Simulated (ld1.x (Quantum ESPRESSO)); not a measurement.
# An ultrasoft potential for Ag, from input to tests

Do these settings give a usable potential? It is generated, then checked for transferability, scattering, ghosts and hardness.

Method: ld1.x (Quantum ESPRESSO) 7.5, PBE, scalar-relativistic.

### 1 Settings

Typed settings, in words:

```json
{"element": "silver (Ag, Z = 47)", "type": "ultrasoft", "frozen core": "[Ar] 3d10", "valence charge": "19", "reference configuration": "4s2 4p6 4d10 5s1 5p0", "partial waves": "4s (bound): rcut 1.30, rcutus 1.45 bohr; 5s (bound): rcut 1.30, rcutus 1.45 bohr; 4p (bound): rcut 1.50, rcutus 2.00 bohr; 5p (bound, empty): rcut 1.50, rcutus 2.00 bohr; 4d (bound): rcut 1.25, rcutus 1.50 bohr; 4d channel at 0.15 Ry: rcut 1.25, rcutus 1.50 bohr", "local potential": "all-electron potential smoothed inside 1.75 bohr (lloc = -1)", "core correction": "Bessel-smoothed model core, default radius (core density twice the valence density)", "augmentation charge": "PSQ, inside the norm-conserving radii"}
```

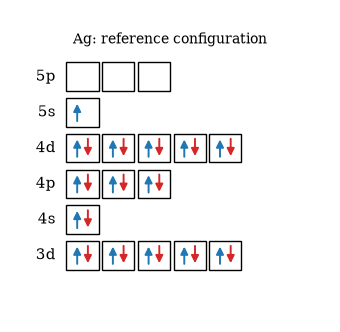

The outer shells as boxes. The arrows follow Hund's rule for the drawing; the calculation itself is spin-unpolarised.

An earlier all-electron run gives the scale for the radii.

All-electron outer shells of the reference configuration (PBE, scalar-relativistic, ld1.x):

```csv
shell,level (eV),outermost node (bohr),outermost maximum (bohr)
3p,-557.49,0.15,0.32
3d,-358.48,–,0.27
4s,-95.05,0.44,0.82
4p,-58.57,0.44,0.87
4d,-7.44,0.43,1.04
5s,-4.40,1.11,2.49
5p,-0.74,1.25,3.86
```

### 2 Generation

Contents of Ag.in:

```
 &input
   title='Ag', zed=47., rel=1, dft='PBE', iswitch=3,
   config='[Kr] 4d10 5s1 5p0',
   nld=3, rlderiv=2.20, eminld=-9.0, emaxld=5.0, deld=0.04
 /
 &inputp
   pseudotype=3, tm=.true., lloc=-1, rcloc=1.75,
   nlcc=.true., new_core_ps=.true.,
   which_augfun='PSQ', rmatch_augfun_nc=.true.,
   file_pseudopw='Ag.UPF', file_wfcaegen='ae.wfc', file_wfcncgen='nc.wfc', file_beta='beta', file_chi='chi', file_wfcusgen='us.wfc'
 /
6
4S  1  0   2.00   0.00  1.30  1.45  0.0
5S  2  0   1.00   0.00  1.30  1.45  0.0
4P  2  1   6.00   0.00  1.50  2.00  0.0
5P  3  1   0.00   0.00  1.50  2.00  0.0
4D  3  2  10.00   0.00  1.25  1.50  0.0
4D  3  2   0.00   0.15  1.25  1.50  0.0
 &test
   configts(1)='4s2 4p6 4d10 5s1 5p0'
 /
```

On the command line:

```console
$ ld1.x < Ag.in > Ag.out
```

The output, Ag.out (without the banner and most projector matrices):

```text
     Program LD1 v.7.5
     --------------------------- All-electron run ----------------------------

     Ag
     scalar relativistic calculation

     atomic number is 47.00
     dft =PBE   lsd =0 sic =0 latt =0  beta=0.20 tr2=1.0E-14
     Exchange-correlation= PBE
                           (   1   4   3   4   0   0   0)
     mesh =1237 r(mesh) =  99.46963 a.u. xmin = -7.00 dx = 0.01250
     1 Ry =  13.60569312 eV, c = 137.03599908

     n l     nl                  e(Ry)          e(Ha)          e(eV)
     1 0     1S 1( 2.00)     -1861.7536      -930.8768    -25330.4483
     2 0     2S 1( 2.00)      -274.1154      -137.0577     -3729.5296
     2 1     2P 1( 6.00)      -245.8688      -122.9344     -3345.2153
     3 0     3S 1( 2.00)       -50.2523       -25.1262      -683.7174
     3 1     3P 1( 6.00)       -40.9750       -20.4875      -557.4932
     4 0     4S 1( 2.00)        -6.9861        -3.4931       -95.0511
     4 1     4P 1( 6.00)        -4.3046        -2.1523       -58.5668
     3 2     3D 1(10.00)       -26.3476       -13.1738      -358.4778
     4 2     4D 1(10.00)        -0.5471        -0.2735        -7.4433
     5 0     5S 1( 1.00)        -0.3237        -0.1619        -4.4046
     5 1     5P 1( 0.00)        -0.0541        -0.0271        -0.7367

     final scf error:  5.8E-15 reached in  29 iterations

     Etot =  -10632.075544 Ry,   -5316.037772 Ha, -144656.757108 eV

     Ekin =   11045.682223 Ry,    5522.841111 Ha,  150284.162659 eV
     Encl =  -25700.050737 Ry,  -12850.025369 Ha, -349667.003579 eV
     Eh   =    4320.465290 Ry,    2160.232645 Ha,   58782.924888 eV
     Exc  =    -298.172319 Ry,    -149.086160 Ha,   -4056.841075 eV

     normalization and overlap integrals

     s(1S/1S) =  1.000000  <r> =   0.0311  <r2> =    0.0013  r(max) =   0.0202
     s(2S/2S) =  1.000000  <r> =   0.1349  <r2> =    0.0215  r(max) =   0.1136
     s(2P/2P) =  1.000000  <r> =   0.1177  <r2> =    0.0169  r(max) =   0.0907
     s(3S/3S) =  1.000000  <r> =   0.3685  <r2> =    0.1553  r(max) =   0.3328
     s(3P/3P) =  1.000000  <r> =   0.3676  <r2> =    0.1569  r(max) =   0.3246
     s(4S/4S) =  1.000000  <r> =   0.9120  <r2> =    0.9431  r(max) =   0.8186
     s(4P/4P) =  1.000000  <r> =   1.0010  <r2> =    1.1499  r(max) =   0.8714
     s(3D/3D) =  1.000000  <r> =   0.3458  <r2> =    0.1425  r(max) =   0.2725
     s(4D/4D) =  1.000000  <r> =   1.4179  <r2> =    2.5077  r(max) =   1.0381
     s(5S/5S) =  1.000000  <r> =   3.1661  <r2> =   11.7172  r(max) =   2.4902
     s(5P/5P) =  1.000000  <r> =   5.3534  <r2> =   35.0967  r(max) =   3.8569

     ------------------------ End of All-electron run ------------------------

     --------------------- Generating US pseudopotential ---------------------

      Generating local potential from pseudized AE potential:
      Matching radius rcloc =   1.7500

      Local pseudo, rcloc= 1.733 Estimated cut-off energy=     8.46 Ry

      Computing core charge for nlcc:

       r > 0.59 : true rho core
      Core charge pseudized with two Bessel functions
      Integrated core pseudo-charge :  17.24
      Wfc-us  4S rcutus= 1.455  Estimated cut-off energy=    25.93 Ry
      Wfc-us  5S rcutus= 1.455  Estimated cut-off energy=    51.93 Ry
      Wfc-us  4P rcutus= 2.013  Estimated cut-off energy=    21.88 Ry
      Wfc-us  5P rcutus= 2.013  Estimated cut-off energy=    40.91 Ry
      Wfc-us  4D rcutus= 1.492  Estimated cut-off energy=    51.71 Ry
      Wfc-us  4D rcutus= 1.492  Estimated cut-off energy=    54.49 Ry

     Q pseudized with Bessel functions
     Expected ecutrho=     339.4755 due to l1=  2   l2=  2

     ------------------- End of pseudopotential generation -------------------

     [... the all-electron block is printed once more ...]


     Computing logarithmic derivative in   2.21139
     Computing logarithmic derivative in   2.21139
     Computing the partial wave expansion
     R is outside the sphere for l=    0 j= 0.00
     R is outside the sphere for l=    0 j= 0.00
     R is outside the sphere for l=    1 j= 0.00
     R is outside the sphere for l=    1 j= 0.00
     R is outside the sphere for l=    2 j= 0.00
     R is outside the sphere for l=    2 j= 0.00

     ---------------------- Testing the pseudopotential ----------------------

     Ag
     scalar relativistic calculation

     atomic number is 47.00   valence charge is 19.00
     dft =PBE   lsd =0 sic =0 latt =0  beta=0.20 tr2=1.0E-14
     mesh =1237 r(mesh) =  99.46963 xmin = -7.00 dx = 0.01250

     n l     nl             e AE (Ry)        e PS (Ry)    De AE-PS (Ry)
     1 0     4S   1( 2.00)       -6.98613       -6.98610       -0.00003
     2 1     4P   1( 6.00)       -4.30458       -4.30456       -0.00002
     3 2     4D   1(10.00)       -0.54707       -0.54705       -0.00002
     2 0     5S   1( 1.00)       -0.32373       -0.32373       -0.00000
     3 1     5P   1( 0.00)       -0.05415       -0.05415        0.00000

     eps = 7.0E-15  iter =  6

     Etot =  -10632.075544 Ry,   -5316.037772 Ha, -144656.757108 eV
     Etotps =  -383.965696 Ry,    -191.982848 Ha,   -5224.119426 eV

     Ekin =      77.795237 Ry,      38.897618 Ha,    1058.458119 eV
     Encl =    -605.695831 Ry,    -302.847916 Ha,   -8240.911606 eV
     Ehrt =     262.486122 Ry,     131.243061 Ha,    3571.305626 eV
     Ecxc =    -119.367357 Ry,     -59.683678 Ha,   -1624.075622 eV
     (Ecc =     -82.654272 Ry,     -41.327136 Ha,   -1124.568655 eV)
     Epseu=       0.816133 Ry,       0.408067 Ha,      11.104056 eV

     ---------------------- End of pseudopotential test ----------------------
```

It took 1.1 s on 1 thread of Neoverse-V2, shared host. (Generation and the later configuration tests together.)

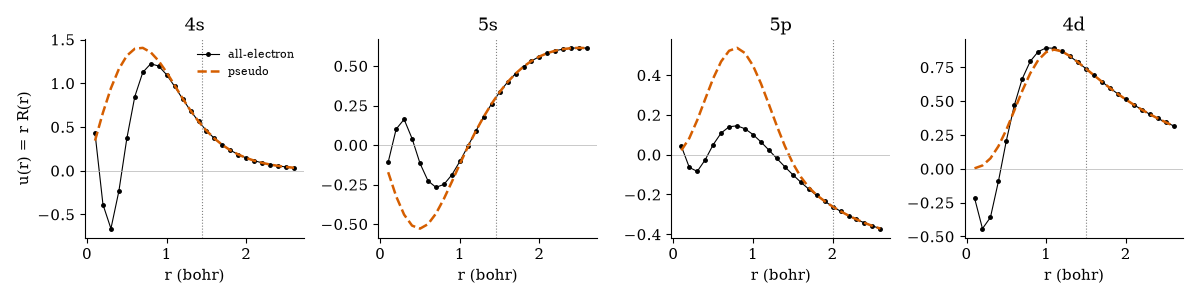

Bound waves of the atom and their pseudo partners (4s, 5s, 5p, 4d), with the matching radii dotted. The curves join 26 sampled radii, too few to resolve the innermost nodes.

### 3 Configuration tests

Contents of Ag.test.in:

```
 &input
   title='Ag', zed=47., rel=1, dft='PBE', iswitch=2,
   config='[Kr] 4d10 5s1 5p0'
 /
 &test
   file_pseudo='Ag.UPF', nconf=8,
   configts(1)='4s2 4p6 4d10 5s1 5p0',
   configts(2)='4s2 4p6 4d10 5s0 5p0',
   configts(3)='4s2 4p6 4d9 5s0 5p0',
   configts(4)='4s2 4p6 4d8 5s0 5p0',
   configts(5)='4s2 4p6 4d9 5s1 5p1',
   configts(6)='4s2 4p6 4d9 5s2 5p0',
   configts(7)='4s2 4p6 4d7 5s0 5p0',
   configts(8)='4s1 4p6 4d10 5s1 5p0'
 /
```

On the command line:

```console
$ ld1.x < Ag.test.in > Ag.test.out
```

Ag.test.out, the pseudopotential blocks:

```text
     ---------------------- Testing the pseudopotential ----------------------

     Ag
     scalar relativistic calculation

     atomic number is 47.00   valence charge is 19.00
     dft =PBE   lsd =0 sic =0 latt =0  beta=0.20 tr2=1.0E-14
     mesh =1237 r(mesh) =  99.46963 xmin = -7.00 dx = 0.01250

     n l     nl             e AE (Ry)        e PS (Ry)    De AE-PS (Ry)
     1 0     4S   1( 2.00)       -6.98613       -6.98610       -0.00003
     2 1     4P   1( 6.00)       -4.30458       -4.30456       -0.00002
     3 2     4D   1(10.00)       -0.54707       -0.54705       -0.00002
     2 0     5S   1( 1.00)       -0.32373       -0.32373       -0.00000
     3 1     5P   1( 0.00)       -0.05415       -0.05415        0.00000

     eps = 7.0E-15  iter =  6

     Etot =  -10632.075544 Ry,   -5316.037772 Ha, -144656.757108 eV
     Etotps =  -383.965696 Ry,    -191.982848 Ha,   -5224.119426 eV

     Ekin =      77.795237 Ry,      38.897618 Ha,    1058.458119 eV
     Encl =    -605.695831 Ry,    -302.847916 Ha,   -8240.911605 eV
     Ehrt =     262.486122 Ry,     131.243061 Ha,    3571.305626 eV
     Ecxc =    -119.367357 Ry,     -59.683678 Ha,   -1624.075622 eV
     (Ecc =     -82.654272 Ry,     -41.327136 Ha,   -1124.568655 eV)
     Epseu=       0.816133 Ry,       0.408067 Ha,      11.104056 eV

     ---------------------- End of pseudopotential test ----------------------

     ---------------------- Testing the pseudopotential ----------------------

     Ag
     [...]
     n l     nl             e AE (Ry)        e PS (Ry)    De AE-PS (Ry)
     1 0     4S   1( 2.00)       -7.59065       -7.59240        0.00175
     2 1     4P   1( 6.00)       -4.91145       -4.91281        0.00136
     3 2     4D   1(10.00)       -1.14941       -1.15029        0.00087
     2 0     5S   1( 0.00)       -0.82952       -0.82950       -0.00003
     3 1     5P   1( 0.00)       -0.46274       -0.46385        0.00111

     eps = 6.4E-15  iter = 12

     Etot =  -10631.505396 Ry,   -5315.752698 Ha, -144648.999851 eV
     Etotps =  -383.395453 Ry,    -191.697727 Ha,   -5216.360878 eV
     dEtot_ae =       0.570148 Ry
     dEtot_ps =       0.570243 Ry,   Delta E=      -0.000095 Ry

     [...]
     ---------------------- End of pseudopotential test ----------------------

     ---------------------- Testing the pseudopotential ----------------------

     Ag
     [...]
     n l     nl             e AE (Ry)        e PS (Ry)    De AE-PS (Ry)
     1 0     4S   1( 2.00)       -8.64340       -8.63989       -0.00351
     2 1     4P   1( 6.00)       -5.95168       -5.94894       -0.00274
     3 2     4D   1( 9.00)       -2.12347       -2.12404        0.00057
     2 0     5S   1( 0.00)       -1.52825       -1.52975        0.00150
     3 1     5P   1( 0.00)       -1.05448       -1.06826        0.01377  !

     eps = 8.6E-15  iter = 16

     Etot =  -10629.880051 Ry,   -5314.940025 Ha, -144626.885902 eV
     Etotps =  -381.768831 Ry,    -190.884416 Ha,   -5194.229565 eV
     dEtot_ae =       2.195493 Ry
     dEtot_ps =       2.196864 Ry,   Delta E=      -0.001371 Ry

     [...]
     ---------------------- End of pseudopotential test ----------------------
```

5 tests gave no usable energy difference (4s2 4p6 4d8 5s0 5p0; 4s2 4p6 4d9 5s1 5p1; 4s2 4p6 4d9 5s2 5p0; 4s2 4p6 4d7 5s0 5p0; others); the test run stopped with "negative rho".

Energies count from the reference configuration 4s2 4p6 4d10 5s1 5p0; the error is all-electron less pseudo.

```tsv
valence configuration	charge	ΔE all-electron (eV)	error AE − PS (meV)
4s2 4p6 4d10 5s0 5p0	+1	7.757	-1.3
4s2 4p6 4d9 5s0 5p0	+2	29.871	-19
```

### 4 Scattering by logarithmic derivatives

Taken from the files of the generation run. The phase is arctan(r·u′/u) with u = r·R, unwrapped, with energies in Ry. A pole is an energy at which the radial function vanishes at the test radius. The pseudo phase is shifted by a multiple of π to meet the all-electron one at the reference energy. Levels narrower than the energy grid can be missing from the poles. Left out: s, p, where the overlap operator is not positive , so their phases aren't trusted. The last column is the largest difference on the grid between −1 and +1 Ry.

```tsv
channel	radius (bohr)	reference (Ry)	poles AE	poles PS	window around the reference with phases within 0.05 rad (Ry)	largest difference near zero (rad)
d	2.21	-0.55	-0.04	-0.04	the whole range	0.000
```

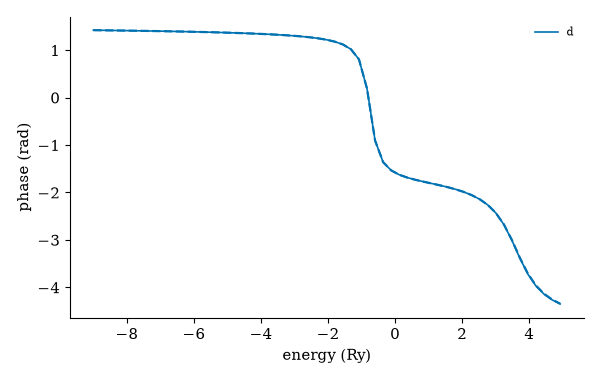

All-electron (solid) and pseudo (dashed) phases against energy.

### 5 Cutoff and ghost test in a Bessel basis

This step uses the generator's waves and projectors in a separate script. Basis: spherical Bessel functions vanishing at 20 bohr, q² up to the cutoff; potential fixed at the reference.

No cutoffs are read. The overlap operator is not positive in s, p (lowest eigenvalue -0.858), so the test is not defined there. The ghost test is not conclusive.

### 6 What came out

| quantity | value |
| --- | --- |
| cutoffs | not determined |
| bound ghosts | not determined |
| largest test error (AE − PS) | -19 meV, for 4s2 4p6 4d9 5s0 5p0 (5 tests unsolved) |
| largest phase difference near zero energy, channels read | 0.000 rad |
| lowest eigenvalue of the overlap (Bessel basis) | -0.858 (p) |
| density cutoff estimated by the generator | 339 Ry |

In words: The overlap operator is not positive definite in s, p, so a plane-wave run would break down once the basis is large enough. The worst unpolarised test, 4s2 4p6 4d9 5s0 5p0, is off by 19 meV on 29.9 eV; by total energies transferability rates as good where solved. The test run broke off, so later configurations gave nothing; the verdict rests on few tests. No cutoffs are read. Ghosts could not be judged. Near zero energy the phases of the channels with partial waves that could be evaluated agree within 0.001 rad. These are tests on the free atom; a crystal test is still owed.
